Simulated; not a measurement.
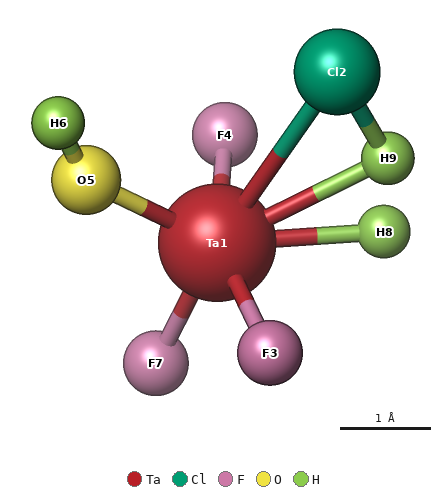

The input geometry (ball-and-stick view, seen at a tilt; atoms are numbered from 1 in the order of the input). Sticks mark near contacts. Bond lengths as drawn: Cl–H 1.48 Å, Cl–Ta 2.75 Å, F–Ta 1.85 to 1.88 Å, H–O 0.95 Å, H–Ta 1.88 to 2.18 Å and O–Ta 1.85 Å.

# Run report: TaH$_{3}$ClOF$_{3}$, molecular dynamics (part 1 of 5)

TaH$_{3}$ClOF$_{3}$, computed with RHF/def2-SVP.

It belongs to a series of runs on one base structure; here: dynamics from the highest image of the converged band. Figures and captions count atoms from 1; the log counts them from 0 in places.

The input:
```yaml
crystal:
  periodic: [false, false, false]
  atoms:
    - { symbol: Ta, position_ang: [-0.292304, -0.39935, 0.245969] }
    - { symbol: Cl, position_ang: [2.23605, 0.612934, 0.605519] }
    - { symbol: F, position_ang: [-0.325147, -0.656122, 2.106115] }
    - { symbol: F, position_ang: [0.193232, -0.661244, -1.549324] }
    - { symbol: O, position_ang: [-0.733512, 1.397522, 0.180296] }
    - { symbol: H, position_ang: [-0.422876, 2.290061, 0.225221] }
    - { symbol: F, position_ang: [-1.893266, -1.302313, 0.020249] }
    - { symbol: H, position_ang: [1.11414, -1.625754, 0.447374] }
    - { symbol: H, position_ang: [1.829082, -0.806533, 0.54778] }
basis:
  gaussian: { orbitals: def2-SVP }
hamiltonian:
  xc: hf
md:
  timestep: 0.5
  n_steps: 200
  ensemble: nve
  temperature: 100.0
  initial_velocities: maxwell_boltzmann
  seed: 10806
```

Machine: 2 threads of Intel Xeon (Granite Rapids), 32 GiB of memory available, shared host.

Command:
```bash
dft run input.yaml --threads 2 --pin off --max-ram 3072MiB --backend cpu --events-out ev --progress --plain --runs-dir out
```

Log:
```
Engine: dft, x86_64-unknown-linux-gnu
Functional definition: HF
  exchange = exact_x
  correlation = 0
1241 factors; integrals over basis functions are off by at most 3.1e-4 eV
mean field evaluation 1: about -24226.1617 eV, gradient 6.3e1 eV
mean field evaluation 2: about -24226.3252 eV, gradient 6.3e1 eV
mean field evaluation 4: about -24233.6294 eV, gradient 3.0e0 eV
mean field evaluation 8: about -24233.6959 eV, gradient 3.8e-1 eV
mean field -24233.69683709 eV, -890.5719325732 hartree, gradient 1.8e-5 eV, S^2 0.000000; 0 other end points of the search recorded, 0 dependent functions left out
the calculation of the forces begins
reference -24233.69683709 eV, -890.5719325732 hartree; 34, 34 occupied and 87, 87 virtual orbitals, 1241 factors
md step     0: t =     0.00 fs  T =   100.0 K  F+E_penalty+E_count = -24233.69683709 eV  E_kin = 0.090482 eV  conserved = -24233.60635509 eV  (38 SCF iters)
these checks for a lower state are left out or cut short: starts, cluster_reference, orbital_swaps, neighbouring_geometries, increment
1241 factors; integrals over basis functions are off by at most 3.1e-4 eV
mean field evaluation 16: about -24233.3937 eV, gradient 3.7e0 eV
mean field -24233.69667150 eV, -890.5719264881 hartree, gradient 1.7e-5 eV, S^2 0.000000; 0 other end points of the search recorded, 0 dependent functions left out
the calculation of the forces begins
reference -24233.69667150 eV, -890.5719264881 hartree; 34, 34 occupied and 87, 87 virtual orbitals, 1241 factors
md step     1: t =     0.50 fs  T =    99.8 K  F+E_penalty+E_count = -24233.69667150 eV  E_kin = 0.090321 eV  conserved = -24233.60635055 eV  (41 SCF iters)
[... from here on the SCF iterations and repeated set-up lines of each step are left out, up to the last step ...]
md step     2: t =     1.00 fs  T =    99.4 K  F+E_penalty+E_count = -24233.69630123 eV  E_kin = 0.089961 eV  conserved = -24233.60634039 eV  (41 SCF iters)
md step     3: t =     1.50 fs  T =    99.0 K  F+E_penalty+E_count = -24233.69588484 eV  E_kin = 0.089555 eV  conserved = -24233.60632951 eV  (41 SCF iters)
md step     4: t =     2.00 fs  T =    98.7 K  F+E_penalty+E_count = -24233.69559517 eV  E_kin = 0.089272 eV  conserved = -24233.60632274 eV  (41 SCF iters)
md step     5: t =     2.50 fs  T =    98.6 K  F+E_penalty+E_count = -24233.69554744 eV  E_kin = 0.089226 eV  conserved = -24233.60632182 eV  (41 SCF iters)
md step     6: t =     3.00 fs  T =    98.9 K  F+E_penalty+E_count = -24233.69577355 eV  E_kin = 0.089449 eV  conserved = -24233.60632422 eV  (41 SCF iters)
md step     7: t =     3.50 fs  T =    99.4 K  F+E_penalty+E_count = -24233.69625636 eV  E_kin = 0.089930 eV  conserved = -24233.60632593 eV  (41 SCF iters)
md step     8: t =     4.00 fs  T =   100.2 K  F+E_penalty+E_count = -24233.69699405 eV  E_kin = 0.090670 eV  conserved = -24233.60632378 eV  (41 SCF iters)
md step     9: t =     4.50 fs  T =   101.4 K  F+E_penalty+E_count = -24233.69804938 eV  E_kin = 0.091731 eV  conserved = -24233.60631797 eV  (41 SCF iters)
md step    10: t =     5.00 fs  T =   103.0 K  F+E_penalty+E_count = -24233.69954766 eV  E_kin = 0.093235 eV  conserved = -24233.60631217 eV  (41 SCF iters)
md step    11: t =     5.50 fs  T =   105.3 K  F+E_penalty+E_count = -24233.70162151 eV  E_kin = 0.095310 eV  conserved = -24233.60631151 eV  (41 SCF iters)
md step    12: t =     6.00 fs  T =   108.3 K  F+E_penalty+E_count = -24233.70433291 eV  E_kin = 0.098013 eV  conserved = -24233.60631968 eV  (41 SCF iters)
md step    13: t =     6.50 fs  T =   111.9 K  F+E_penalty+E_count = -24233.70761647 eV  E_kin = 0.101280 eV  conserved = -24233.60633675 eV  (41 SCF iters)
md step    14: t =     7.00 fs  T =   116.0 K  F+E_penalty+E_count = -24233.71127876 eV  E_kin = 0.104920 eV  conserved = -24233.60635846 eV  (41 SCF iters)
md step    15: t =     7.50 fs  T =   120.1 K  F+E_penalty+E_count = -24233.71506351 eV  E_kin = 0.108686 eV  conserved = -24233.60637754 eV  (40 SCF iters)
md step    16: t =     8.00 fs  T =   124.2 K  F+E_penalty+E_count = -24233.71876185 eV  E_kin = 0.112375 eV  conserved = -24233.60638701 eV  (40 SCF iters)
md step    17: t =     8.50 fs  T =   128.1 K  F+E_penalty+E_count = -24233.72231983 eV  E_kin = 0.115938 eV  conserved = -24233.60638167 eV  (40 SCF iters)
md step    18: t =     9.00 fs  T =   132.1 K  F+E_penalty+E_count = -24233.72590007 eV  E_kin = 0.119537 eV  conserved = -24233.60636315 eV  (39 SCF iters)
md step    19: t =     9.50 fs  T =   136.5 K  F+E_penalty+E_count = -24233.72985620 eV  E_kin = 0.123519 eV  conserved = -24233.60633760 eV  (40 SCF iters)
md step    20: t =    10.00 fs  T =   141.8 K  F+E_penalty+E_count = -24233.73463282 eV  E_kin = 0.128319 eV  conserved = -24233.60631383 eV  (40 SCF iters)
md step    21: t =    10.50 fs  T =   148.5 K  F+E_penalty+E_count = -24233.74062880 eV  E_kin = 0.134329 eV  conserved = -24233.60629970 eV  (40 SCF iters)
md step    22: t =    11.00 fs  T =   156.7 K  F+E_penalty+E_count = -24233.74808013 eV  E_kin = 0.141781 eV  conserved = -24233.60629902 eV  (40 SCF iters)
md step    23: t =    11.50 fs  T =   166.5 K  F+E_penalty+E_count = -24233.75700596 eV  E_kin = 0.150695 eV  conserved = -24233.60631113 eV  (40 SCF iters)
md step    24: t =    12.00 fs  T =   177.8 K  F+E_penalty+E_count = -24233.76722784 eV  E_kin = 0.160896 eV  conserved = -24233.60633173 eV  (40 SCF iters)
md step    25: t =    12.50 fs  T =   190.2 K  F+E_penalty+E_count = -24233.77844449 eV  E_kin = 0.172090 eV  conserved = -24233.60635472 eV  (40 SCF iters)
md step    26: t =    13.00 fs  T =   203.3 K  F+E_penalty+E_count = -24233.79032882 eV  E_kin = 0.183954 eV  conserved = -24233.60637472 eV  (40 SCF iters)
md step    27: t =    13.50 fs  T =   216.9 K  F+E_penalty+E_count = -24233.80261296 eV  E_kin = 0.196225 eV  conserved = -24233.60638835 eV  (40 SCF iters)
md step    28: t =    14.00 fs  T =   230.7 K  F+E_penalty+E_count = -24233.81514141 eV  E_kin = 0.208747 eV  conserved = -24233.60639423 eV  (40 SCF iters)
md step    29: t =    14.50 fs  T =   244.8 K  F+E_penalty+E_count = -24233.82789020 eV  E_kin = 0.221498 eV  conserved = -24233.60639260 eV  (40 SCF iters)
md step    30: t =    15.00 fs  T =   259.3 K  F+E_penalty+E_count = -24233.84096010 eV  E_kin = 0.234575 eV  conserved = -24233.60638482 eV  (40 SCF iters)
md step    31: t =    15.50 fs  T =   274.3 K  F+E_penalty+E_count = -24233.85455281 eV  E_kin = 0.248180 eV  conserved = -24233.60637296 eV  (40 SCF iters)
md step    32: t =    16.00 fs  T =   290.2 K  F+E_penalty+E_count = -24233.86893077 eV  E_kin = 0.262570 eV  conserved = -24233.60636077 eV  (40 SCF iters)
md step    33: t =    16.50 fs  T =   307.2 K  F+E_penalty+E_count = -24233.88435024 eV  E_kin = 0.277996 eV  conserved = -24233.60635408 eV  (41 SCF iters)
md step    34: t =    17.00 fs  T =   325.6 K  F+E_penalty+E_count = -24233.90096309 eV  E_kin = 0.294603 eV  conserved = -24233.60635968 eV  (39 SCF iters)
md step    35: t =    17.50 fs  T =   345.2 K  F+E_penalty+E_count = -24233.91870616 eV  E_kin = 0.312324 eV  conserved = -24233.60638234 eV  (39 SCF iters)
md step    36: t =    18.00 fs  T =   365.6 K  F+E_penalty+E_count = -24233.93722449 eV  E_kin = 0.330803 eV  conserved = -24233.60642140 eV  (38 SCF iters)
md step    37: t =    18.50 fs  T =   386.2 K  F+E_penalty+E_count = -24233.95588283 eV  E_kin = 0.349414 eV  conserved = -24233.60646858 eV  (39 SCF iters)
md step    38: t =    19.00 fs  T =   406.0 K  F+E_penalty+E_count = -24233.97389399 eV  E_kin = 0.367384 eV  conserved = -24233.60651032 eV  (63 SCF iters)
md step    39: t =    19.50 fs  T =   424.4 K  F+E_penalty+E_count = -24233.99053337 eV  E_kin = 0.384001 eV  conserved = -24233.60653241 eV  (39 SCF iters)
md step    40: t =    20.00 fs  T =   440.8 K  F+E_penalty+E_count = -24234.00536128 eV  E_kin = 0.398835 eV  conserved = -24233.60652671 eV  (39 SCF iters)
md step    41: t =    20.50 fs  T =   455.2 K  F+E_penalty+E_count = -24234.01835400 eV  E_kin = 0.411858 eV  conserved = -24233.60649567 eV  (39 SCF iters)
md step    42: t =    21.00 fs  T =   468.0 K  F+E_penalty+E_count = -24234.02987508 eV  E_kin = 0.423422 eV  conserved = -24233.60645267 eV  (39 SCF iters)
md step    43: t =    21.50 fs  T =   479.7 K  F+E_penalty+E_count = -24234.04048274 eV  E_kin = 0.434065 eV  conserved = -24233.60641753 eV  (39 SCF iters)
md step    44: t =    22.00 fs  T =   491.0 K  F+E_penalty+E_count = -24234.05064305 eV  E_kin = 0.444235 eV  conserved = -24233.60640828 eV  (39 SCF iters)
md step    45: t =    22.50 fs  T =   501.8 K  F+E_penalty+E_count = -24234.06047088 eV  E_kin = 0.454038 eV  conserved = -24233.60643283 eV  (39 SCF iters)
md step    46: t =    23.00 fs  T =   511.9 K  F+E_penalty+E_count = -24234.06961966 eV  E_kin = 0.463134 eV  conserved = -24233.60648541 eV  (39 SCF iters)
md step    47: t =    23.50 fs  T =   520.4 K  F+E_penalty+E_count = -24234.07737449 eV  E_kin = 0.470826 eV  conserved = -24233.60654886 eV  (39 SCF iters)
md step    48: t =    24.00 fs  T =   526.4 K  F+E_penalty+E_count = -24234.08290721 eV  E_kin = 0.476304 eV  conserved = -24233.60660292 eV  (39 SCF iters)
md step    49: t =    24.50 fs  T =   529.3 K  F+E_penalty+E_count = -24234.08557136 eV  E_kin = 0.478938 eV  conserved = -24233.60663312 eV  (39 SCF iters)
md step    50: t =    25.00 fs  T =   528.8 K  F+E_penalty+E_count = -24234.08510721 eV  E_kin = 0.478472 eV  conserved = -24233.60663528 eV  (39 SCF iters)
md step    51: t =    25.50 fs  T =   525.0 K  F+E_penalty+E_count = -24234.08168965 eV  E_kin = 0.475075 eV  conserved = -24233.60661452 eV  (39 SCF iters)
md step    52: t =    26.00 fs  T =   518.6 K  F+E_penalty+E_count = -24234.07583745 eV  E_kin = 0.469258 eV  conserved = -24233.60657979 eV  (39 SCF iters)
md step    53: t =    26.50 fs  T =   510.3 K  F+E_penalty+E_count = -24234.06826039 eV  E_kin = 0.461721 eV  conserved = -24233.60653976 eV  (39 SCF iters)
md step    54: t =    27.00 fs  T =   500.9 K  F+E_penalty+E_count = -24234.05971354 eV  E_kin = 0.453213 eV  conserved = -24233.60650080 eV  (40 SCF iters)
md step    55: t =    27.50 fs  T =   491.2 K  F+E_penalty+E_count = -24234.05088809 eV  E_kin = 0.444420 eV  conserved = -24233.60646783 eV  (39 SCF iters)
md step    56: t =    28.00 fs  T =   481.7 K  F+E_penalty+E_count = -24234.04232786 eV  E_kin = 0.435882 eV  conserved = -24233.60644537 eV  (39 SCF iters)
md step    57: t =    28.50 fs  T =   472.9 K  F+E_penalty+E_count = -24234.03435559 eV  E_kin = 0.427918 eV  conserved = -24233.60643755 eV  (39 SCF iters)
md step    58: t =    29.00 fs  T =   464.8 K  F+E_penalty+E_count = -24234.02701386 eV  E_kin = 0.420568 eV  conserved = -24233.60644556 eV  (39 SCF iters)
md step    59: t =    29.50 fs  T =   457.1 K  F+E_penalty+E_count = -24234.02005429 eV  E_kin = 0.413589 eV  conserved = -24233.60646556 eV  (39 SCF iters)
md step    60: t =    30.00 fs  T =   449.3 K  F+E_penalty+E_count = -24234.01301064 eV  E_kin = 0.406523 eV  conserved = -24233.60648764 eV  (40 SCF iters)
md step    61: t =    30.50 fs  T =   440.8 K  F+E_penalty+E_count = -24234.00536686 eV  E_kin = 0.398869 eV  conserved = -24233.60649812 eV  (40 SCF iters)
md step    62: t =    31.00 fs  T =   431.4 K  F+E_penalty+E_count = -24233.99678179 eV  E_kin = 0.390297 eV  conserved = -24233.60648511 eV  (40 SCF iters)
md step    63: t =    31.50 fs  T =   420.9 K  F+E_penalty+E_count = -24233.98728336 eV  E_kin = 0.380838 eV  conserved = -24233.60644522 eV  (41 SCF iters)
md step    64: t =    32.00 fs  T =   410.0 K  F+E_penalty+E_count = -24233.97732935 eV  E_kin = 0.370942 eV  conserved = -24233.60638784 eV  (41 SCF iters)
md step    65: t =    32.50 fs  T =   399.3 K  F+E_penalty+E_count = -24233.96767123 eV  E_kin = 0.361338 eV  conserved = -24233.60633307 eV  (39 SCF iters)
md step    66: t =    33.00 fs  T =   389.9 K  F+E_penalty+E_count = -24233.95905369 eV  E_kin = 0.352751 eV  conserved = -24233.60630291 eV  (39 SCF iters)
md step    67: t =    33.50 fs  T =   381.9 K  F+E_penalty+E_count = -24233.95188416 eV  E_kin = 0.345575 eV  conserved = -24233.60630941 eV  (39 SCF iters)
md step    68: t =    34.00 fs  T =   375.4 K  F+E_penalty+E_count = -24233.94604788 eV  E_kin = 0.339700 eV  conserved = -24233.60634754 eV  (39 SCF iters)
md step    69: t =    34.50 fs  T =   369.8 K  F+E_penalty+E_count = -24233.94097785 eV  E_kin = 0.334581 eV  conserved = -24233.60639721 eV  (39 SCF iters)
md step    70: t =    35.00 fs  T =   364.2 K  F+E_penalty+E_count = -24233.93595059 eV  E_kin = 0.329517 eV  conserved = -24233.60643362 eV  (40 SCF iters)
md step    71: t =    35.50 fs  T =   358.1 K  F+E_penalty+E_count = -24233.93045625 eV  E_kin = 0.324017 eV  conserved = -24233.60643908 eV  (39 SCF iters)
md step    72: t =    36.00 fs  T =   351.5 K  F+E_penalty+E_count = -24233.92446344 eV  E_kin = 0.318053 eV  conserved = -24233.60641008 eV  (41 SCF iters)
md step    73: t =    36.50 fs  T =   344.9 K  F+E_penalty+E_count = -24233.91846880 eV  E_kin = 0.312113 eV  conserved = -24233.60635596 eV  (41 SCF iters)
md step    74: t =    37.00 fs  T =   339.3 K  F+E_penalty+E_count = -24233.91333947 eV  E_kin = 0.307043 eV  conserved = -24233.60629614 eV  (42 SCF iters)
md step    75: t =    37.50 fs  T =   335.7 K  F+E_penalty+E_count = -24233.91002719 eV  E_kin = 0.303778 eV  conserved = -24233.60624956 eV  (41 SCF iters)
md step    76: t =    38.00 fs  T =   334.9 K  F+E_penalty+E_count = -24233.90927940 eV  E_kin = 0.303051 eV  conserved = -24233.60622816 eV  (41 SCF iters)
md step    77: t =    38.50 fs  T =   337.3 K  F+E_penalty+E_count = -24233.91144022 eV  E_kin = 0.305204 eV  conserved = -24233.60623639 eV  (41 SCF iters)
md step    78: t =    39.00 fs  T =   342.7 K  F+E_penalty+E_count = -24233.91637794 eV  E_kin = 0.310107 eV  conserved = -24233.60627111 eV  (41 SCF iters)
md step    79: t =    39.50 fs  T =   350.6 K  F+E_penalty+E_count = -24233.92353584 eV  E_kin = 0.317212 eV  conserved = -24233.60632388 eV  (41 SCF iters)
md step    80: t =    40.00 fs  T =   359.9 K  F+E_penalty+E_count = -24233.93206855 eV  E_kin = 0.325685 eV  conserved = -24233.60638389 eV  (41 SCF iters)
md step    81: t =    40.50 fs  T =   369.8 K  F+E_penalty+E_count = -24233.94102007 eV  E_kin = 0.334581 eV  conserved = -24233.60643921 eV  (41 SCF iters)
md step    82: t =    41.00 fs  T =   379.1 K  F+E_penalty+E_count = -24233.94951415 eV  E_kin = 0.343035 eV  conserved = -24233.60647881 eV  (40 SCF iters)
md step    83: t =    41.50 fs  T =   387.3 K  F+E_penalty+E_count = -24233.95693324 eV  E_kin = 0.350440 eV  conserved = -24233.60649346 eV  (41 SCF iters)
md step    84: t =    42.00 fs  T =   394.1 K  F+E_penalty+E_count = -24233.96306007 eV  E_kin = 0.356581 eV  conserved = -24233.60647929 eV  (41 SCF iters)
md step    85: t =    42.50 fs  T =   399.7 K  F+E_penalty+E_count = -24233.96813144 eV  E_kin = 0.361690 eV  conserved = -24233.60644127 eV  (41 SCF iters)
md step    86: t =    43.00 fs  T =   404.9 K  F+E_penalty+E_count = -24233.97275356 eV  E_kin = 0.366360 eV  conserved = -24233.60639331 eV  (41 SCF iters)
md step    87: t =    43.50 fs  T =   410.4 K  F+E_penalty+E_count = -24233.97767628 eV  E_kin = 0.371320 eV  conserved = -24233.60635579 eV  (41 SCF iters)
md step    88: t =    44.00 fs  T =   416.8 K  F+E_penalty+E_count = -24233.98349197 eV  E_kin = 0.377149 eV  conserved = -24233.60634337 eV  (41 SCF iters)
md step    89: t =    44.50 fs  T =   424.4 K  F+E_penalty+E_count = -24233.99039976 eV  E_kin = 0.384043 eV  conserved = -24233.60635701 eV  (41 SCF iters)
md step    90: t =    45.00 fs  T =   433.0 K  F+E_penalty+E_count = -24233.99815696 eV  E_kin = 0.391764 eV  conserved = -24233.60639275 eV  (41 SCF iters)
md step    91: t =    45.50 fs  T =   441.8 K  F+E_penalty+E_count = -24234.00620417 eV  E_kin = 0.399774 eV  conserved = -24233.60643053 eV  (63 SCF iters)
md step    92: t =    46.00 fs  T =   450.4 K  F+E_penalty+E_count = -24234.01394148 eV  E_kin = 0.407487 eV  conserved = -24233.60645398 eV  (41 SCF iters)
md step    93: t =    46.50 fs  T =   458.1 K  F+E_penalty+E_count = -24234.02098672 eV  E_kin = 0.414533 eV  conserved = -24233.60645343 eV  (42 SCF iters)
md step    94: t =    47.00 fs  T =   465.2 K  F+E_penalty+E_count = -24234.02732964 eV  E_kin = 0.420900 eV  conserved = -24233.60642949 eV  (41 SCF iters)
md step    95: t =    47.50 fs  T =   471.8 K  F+E_penalty+E_count = -24234.03332814 eV  E_kin = 0.426936 eV  conserved = -24233.60639170 eV  (41 SCF iters)
md step    96: t =    48.00 fs  T =   478.8 K  F+E_penalty+E_count = -24234.03956131 eV  E_kin = 0.433206 eV  conserved = -24233.60635539 eV  (43 SCF iters)
md step    97: t =    48.50 fs  T =   486.6 K  F+E_penalty+E_count = -24234.04659356 eV  E_kin = 0.440258 eV  conserved = -24233.60633509 eV  (43 SCF iters)
md step    98: t =    49.00 fs  T =   495.6 K  F+E_penalty+E_count = -24234.05473832 eV  E_kin = 0.448398 eV  conserved = -24233.60634072 eV  (43 SCF iters)
md step    99: t =    49.50 fs  T =   505.7 K  F+E_penalty+E_count = -24234.06390298 eV  E_kin = 0.457530 eV  conserved = -24233.60637276 eV  (43 SCF iters)
md step   100: t =    50.00 fs  T =   516.3 K  F+E_penalty+E_count = -24234.07357940 eV  E_kin = 0.467157 eV  conserved = -24233.60642204 eV  (43 SCF iters)
md step   101: t =    50.50 fs  T =   526.6 K  F+E_penalty+E_count = -24234.08298620 eV  E_kin = 0.476513 eV  conserved = -24233.60647290 eV  (42 SCF iters)
md step   102: t =    51.00 fs  T =   535.8 K  F+E_penalty+E_count = -24234.09131445 eV  E_kin = 0.484806 eV  conserved = -24233.60650829 eV  (43 SCF iters)
md step   103: t =    51.50 fs  T =   543.2 K  F+E_penalty+E_count = -24234.09799649 eV  E_kin = 0.491478 eV  conserved = -24233.60651801 eV  (42 SCF iters)
md step   104: t =    52.00 fs  T =   548.6 K  F+E_penalty+E_count = -24234.10289597 eV  E_kin = 0.496404 eV  conserved = -24233.60649230 eV  (42 SCF iters)
md step   105: t =    52.50 fs  T =   552.5 K  F+E_penalty+E_count = -24234.10639445 eV  E_kin = 0.499954 eV  conserved = -24233.60644024 eV  (43 SCF iters)
md step   106: t =    53.00 fs  T =   555.8 K  F+E_penalty+E_count = -24234.10928659 eV  E_kin = 0.502911 eV  conserved = -24233.60637528 eV  (43 SCF iters)
md step   107: t =    53.50 fs  T =   559.5 K  F+E_penalty+E_count = -24234.11255014 eV  E_kin = 0.506231 eV  conserved = -24233.60631919 eV  (42 SCF iters)
md step   108: t =    54.00 fs  T =   564.5 K  F+E_penalty+E_count = -24234.11702503 eV  E_kin = 0.510734 eV  conserved = -24233.60629070 eV  (42 SCF iters)
md step   109: t =    54.50 fs  T =   571.2 K  F+E_penalty+E_count = -24234.12313120 eV  E_kin = 0.516832 eV  conserved = -24233.60629911 eV  (43 SCF iters)
md step   110: t =    55.00 fs  T =   579.6 K  F+E_penalty+E_count = -24234.13073320 eV  E_kin = 0.524393 eV  conserved = -24233.60634023 eV  (43 SCF iters)
md step   111: t =    55.50 fs  T =   588.9 K  F+E_penalty+E_count = -24234.13920784 eV  E_kin = 0.532809 eV  conserved = -24233.60639910 eV  (43 SCF iters)
```

The run behind this (9 atoms in its input) took 4.8 min on 2 threads of Intel Xeon 6975P-C (Granite Rapids). The machine was shared with other jobs. The program was a development build.
